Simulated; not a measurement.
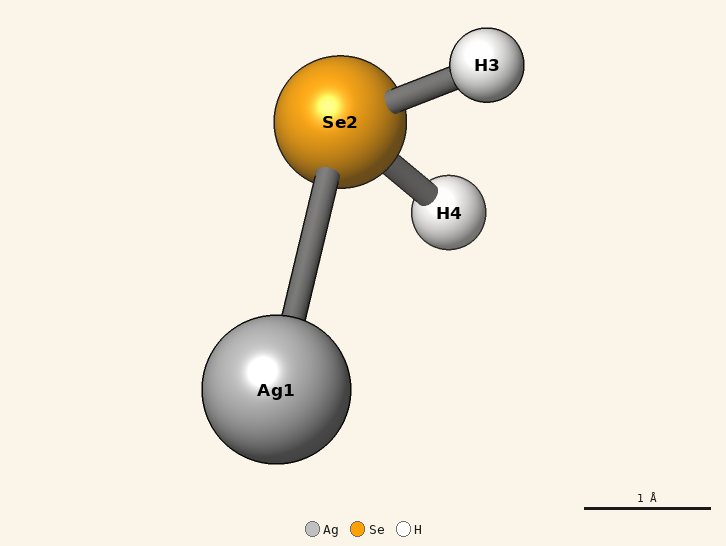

Simulated data, not a measurement (program: the program).

Orthographic view with a scale bar. The species has charge +1 and is a spin singlet. Geometry: a pair of rigid molecules at a changed separation.

Write Cartesian coordinates in Å in the frame of the picture: x to the right, y up, z towards the viewer, origin at the mean of the atomic positions.

```xyz
4
AgH2Se
Ag  -0.89  -1.53   1.19
Se  -0.38   0.60  -0.34
H    0.79   1.05   0.44
H    0.48  -0.12  -1.29
```

The PBE-D4/def2-TZVPPD run behind this (4 atoms in its input) took 2.3 s of wall time on 2 threads of Arm Neoverse V1. The host was shared, and the program was a development build.
